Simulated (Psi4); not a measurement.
**HF/cc-pVTZ (Cholesky decomposition, cholesky tolerance 1e-05, sweep point 7) run of ClF (chlorine monofluoride)**

What is the vertical electron affinity of ClF (chlorine monofluoride) at HF/cc-pVTZ (Cholesky decomposition, cholesky tolerance 1e-05, sweep point 7)? 

The results are computed with Psi4 1.11.

2 further runs of the same task are left out: 2 set aside as unsound or not needed.

### 1 Starting point

ClF has 2 atoms, charge 0, and is taken as a singlet. As SMILES, `FCl`. The coordinates come from a GFN2-xTB relaxation.

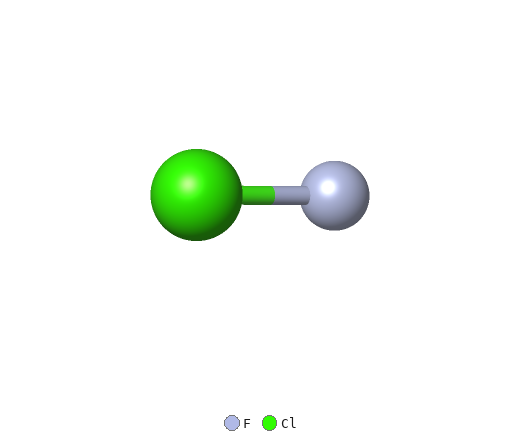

Viewed from a chosen angle; fluorine light blue, chlorine green.

### 2 The energy at HF/cc-pVTZ (Cholesky decomposition, cholesky tolerance 1e-05, sweep point 7)

Input file clf.dat:

```
memory 1600 MB

molecule {
  0 1
  F      0.00000000     0.00000000     0.00000000
  Cl     0.00000000     0.00000000     3.17899177
  units bohr
  symmetry c1
}

set basis cc-pVTZ
set reference rhf
set puream true
set scf_type cd
set cholesky_tolerance 1e-05

E, wfn = energy("scf", return_wfn=True)
```

Launch:

```sh
$ psi4 -i clf.dat -o clf.out -n 1
```

clf.out:

```text
Psi4 1.11 release

   => Loading Basis Set <=

    Name: CC-PVTZ
    Role: ORBITAL
    Keyword: BASIS

         ---------------------------------------------------------
                                   SCF
                              RHF Reference
                        1 Threads,   1525 MiB Core
         ---------------------------------------------------------

  ==> Geometry <==

    Molecular point group: c1
    Full point group: C_inf_v

    Geometry (in Bohr), charge = 0, multiplicity = 1:

       Center              X                  Y                   Z               Mass
    ------------   -----------------  -----------------  -----------------  -----------------
         F            0.000000000000     0.000000000000    -2.059873031200    18.998403162730
         CL           0.000000000000     0.000000000000     1.119118738800    34.968852682000

  Running in c1 symmetry.

  Rotational constants: A = ************  B =      0.48389  C =      0.48389 [cm^-1]
  Rotational constants: A = ************  B =  14506.67826  C =  14506.67826 [MHz]
  Nuclear repulsion =   48.128466844064846

  Charge       = 0
  Multiplicity = 1
  Electrons    = 26
  Nalpha       = 13
  Nbeta        = 13

  ==> Algorithm <==

  SCF Algorithm Type is CD.
  DIIS enabled.
  MOM disabled.
  Fractional occupation disabled.
  Guess Type is SAD.
  Energy threshold   = 1.00e-06
  Density threshold  = 1.00e-06
  Integral threshold = 1.00e-12

  ==> Primary Basis <==

  Basis Set: CC-PVTZ
    Blend: CC-PVTZ
    Number of shells: 22
    Number of basis functions: 64
    Number of Cartesian functions: 74
    Spherical Harmonics?: true
    Max angular momentum: 3

  ==> Integral Setup <==

  ==> CDJK: Cholesky-decomposed J/K Matrices <==

    J tasked:                     Yes
    K tasked:                     Yes
    wK tasked:                     No
    Integrals threads:              1
    Memory [MiB]:                1144
    Algorithm:                   Core
    Integral Cache:              NONE
    Schwarz Cutoff:             1E-12
    Cholesky tolerance:      1.00E-05
    No. Cholesky vectors:         383

  Minimum eigenvalue in the overlap matrix is 1.2857151694E-02.
  Reciprocal condition number of the overlap matrix is 3.9299178211E-03.
    Using symmetric orthogonalization.

  ==> Pre-Iterations <==

  SCF Guess: Superposition of Atomic Densities via on-the-fly atomic UHF (no occupation information).

   -------------------------
    Irrep   Nso     Nmo
   -------------------------
     A         64      64
   -------------------------
    Total      64      64
   -------------------------

  ==> Iterations <==

                        Total Energy        Delta E     RMS |[F,P]|

   @RHF iter SAD:  -558.45417839294453   -5.58454e+02   0.00000e+00
   @RHF iter   1:  -558.87352613168832   -4.19348e-01   3.86745e-03 DIIS/ADIIS
   @RHF iter   2:  -558.89274532971501   -1.92192e-02   1.84239e-03 DIIS/ADIIS
   @RHF iter   3:  -558.89640862125020   -3.66329e-03   5.10731e-04 DIIS/ADIIS
   @RHF iter   4:  -558.89677710050739   -3.68479e-04   1.28221e-04 DIIS/ADIIS
   @RHF iter   5:  -558.89681231542966   -3.52149e-05   1.90469e-05 DIIS
   @RHF iter   6:  -558.89681341494679   -1.09952e-06   3.79246e-06 DIIS
   @RHF iter   7:  -558.89681347282476   -5.78780e-08   8.27664e-07 DIIS
  Energy and wave function converged.

  ==> Post-Iterations <==

    Orbital Energies [Eh]
    ---------------------

    Doubly Occupied:

       1A   -104.941319     2A    -26.351707     3A    -10.658181
       4A     -8.125385     5A     -8.121495     6A     -8.121495
       7A     -1.618087     8A     -1.106903     9A     -0.711283
      10A     -0.711283    11A     -0.681429    12A     -0.498571
      13A     -0.498571

    Virtual:

      14A      0.044478    15A      0.467120    16A      0.467120
      17A      0.467345    18A      0.571745    19A      0.615728
      20A      0.615729    21A      0.636375    22A      0.636375
      23A      0.777796    24A      1.023158    25A      1.023158
      26A      1.034801    27A      1.719181    28A      2.018968
      29A      2.018968    30A      2.110602    31A      2.110603
      32A      2.149256    33A      2.193829    34A      2.193829
      35A      2.214595    36A      2.214596    37A      2.363132
      38A      2.363132    39A      2.452770    40A      2.452772
      41A      2.479228    42A      2.501310    43A      2.501310
      44A      2.660438    45A      2.977674    46A      2.977674
      47A      3.468870    48A      4.584954    49A      5.083190
      50A      5.083190    51A      5.667130    52A      7.349372
      53A      7.349374    54A      7.371577    55A      7.371577
      56A      7.415986    57A      7.415986    58A      7.499592
      59A      8.833412    60A      8.833412    61A      9.018080
      62A      9.018080    63A      9.307323    64A     11.022550

    Final Occupation by Irrep:
              A
    DOCC [    13 ]
    NA   [    13 ]
    NB   [    13 ]

  @RHF Final Energy:  -558.89681347282476

   => Energetics <=

    Nuclear Repulsion Energy =             48.1284668440648460
    One-Electron Energy =                -869.7591438185586412
    Two-Electron Energy =                 262.7338635016690205
    Total Energy =                       -558.8968134728247605

Computation Completed

Properties will be evaluated at   0.000000,   0.000000,   0.000000 [a0]

Properties computed using the SCF density matrix

 Multipole Moments:

 ------------------------------------------------------------------------------------
     Multipole            Electronic (a.u.)      Nuclear  (a.u.)        Total (a.u.)
 ------------------------------------------------------------------------------------

 L = 1.  Multiply by 2.5417464519 to convert [e a0] to [Debye]
 Dipole X            :         -0.0000000            0.0000000           -0.0000000
 Dipole Y            :          0.0000000            0.0000000            0.0000000
 Dipole Z            :          0.0586695            0.4861613            0.5448308
 Magnitude           :                                                    0.5448308

 ------------------------------------------------------------------------------------

	total time  =          3 seconds =       0.05 minutes

    Psi4 run time: 0:00:03.89
```

It took 5.4 s on 1 thread of Intel Xeon Platinum 8259CL at 2.50GHz (Skylake/Cascade Lake), shared host; peak memory 0.47 GiB.

### 3 The doublet anion

Input file calc.inp:

```
memory 1600 MB

molecule mol {
  -1 2
  F      0.00000000     0.00000000     0.00000000
  Cl     0.00000000     0.00000000     3.17899177
  units au
  symmetry c1
}

set {
  basis cc-pVTZ
  reference uhf
  puream true
  scf_type cd
  cholesky_tolerance 1e-05
  maxiter 150
}

result, w = energy("hf", return_wfn=True)
```

Launch:

```sh
$ psi4 -n 1 calc.inp calc.out
```

calc.out:

```text
[...]
  Running in c1 symmetry.
[...]
  Nuclear repulsion =   48.128466844064846
[...]
  Multiplicity = 2
[...]
  Nalpha       = 14
  Nbeta        = 13
[...]
    Number of basis functions: 64
[...]
   @UHF iter   1:  -558.84185456137868   -3.87676e-01   5.90820e-03 ADIIS/DIIS
[...]
   @UHF iter  10:  -558.89883998720961   -3.19084e-08   4.82092e-07 DIIS
[...]
   @S^2 Observed:                7.643419468E-01
[...]
    Orbital Energies [Eh]
    ---------------------
    Alpha Occupied:
       1A   -104.548527     2A    -25.964428     3A    -10.273433
       4A     -7.750508     5A     -7.735181     6A     -7.735181
       7A     -1.304258     8A     -0.797380     9A     -0.449089
      10A     -0.369733    11A     -0.369733    12A     -0.167317
      13A     -0.167317    14A     -0.052059
    Alpha Virtual:
      15A      0.715503    16A      0.735391    17A      0.735391
      18A      0.861381    19A      0.934306    20A      0.934306
      21A      0.948942    22A      0.948942    23A      1.056910
      24A      1.295050    25A      1.309130    26A      1.309130
[...]
  @UHF Final Energy:  -558.89883998720961
   => Energetics <=
    Nuclear Repulsion Energy =             48.1284668440648460
    One-Electron Energy =                -879.2347985479476620
    Two-Electron Energy =                 272.2074917166731893
    Total Energy =                       -558.8988399872096124
  UHF NO Occupations:
  HONO-2 :   12  A 1.9994139
  HONO-1 :   13  A 1.9948401
[...]
 Multipole Moments:
 ------------------------------------------------------------------------------------
     Multipole            Electronic (a.u.)      Nuclear  (a.u.)        Total (a.u.)
 ------------------------------------------------------------------------------------
 L = 1.  Multiply by 2.5417464519 to convert [e a0] to [Debye]
 Dipole X            :          0.0000000            0.0000000            0.0000000
 Dipole Y            :          0.0000000            0.0000000            0.0000000
 Dipole Z            :         -0.4606151            0.4861613            0.0255462
 Magnitude           :                                                    0.0255462
[...]
```

It took 5.4 s on 1 thread of Intel Xeon Platinum 8259CL at 2.50GHz (Skylake/Cascade Lake), shared host; peak memory 0.47 GiB.

### 4 Outcome

Level: HF/cc-pVTZ (Cholesky decomposition, cholesky tolerance 1e-05, sweep point 7).

```
                                         quantity          value
                        singlet ClF: total energy  -558.89681 Eh
                       singlet ClF: dipole moment         1.38 D
                         singlet ClF: HOMO energy      -13.57 eV
                         singlet ClF: LUMO energy        1.21 eV
                       singlet ClF: HOMO–LUMO gap       14.78 eV
                      doublet anion: total energy  -558.89884 Eh
doublet anion: HOMO energy (highest over α and β)       -1.42 eV
 doublet anion: LUMO energy (lowest over α and β)       11.21 eV
                              doublet anion: ⟨S²⟩          0.764
vertical electron affinity (to the doublet anion)       0.055 eV
```

In words: At fixed nuclei the extra electron is bound by 0.06 eV (1.3 kcal/mol). The basis has no diffuse functions, so the error can be as large as this value.
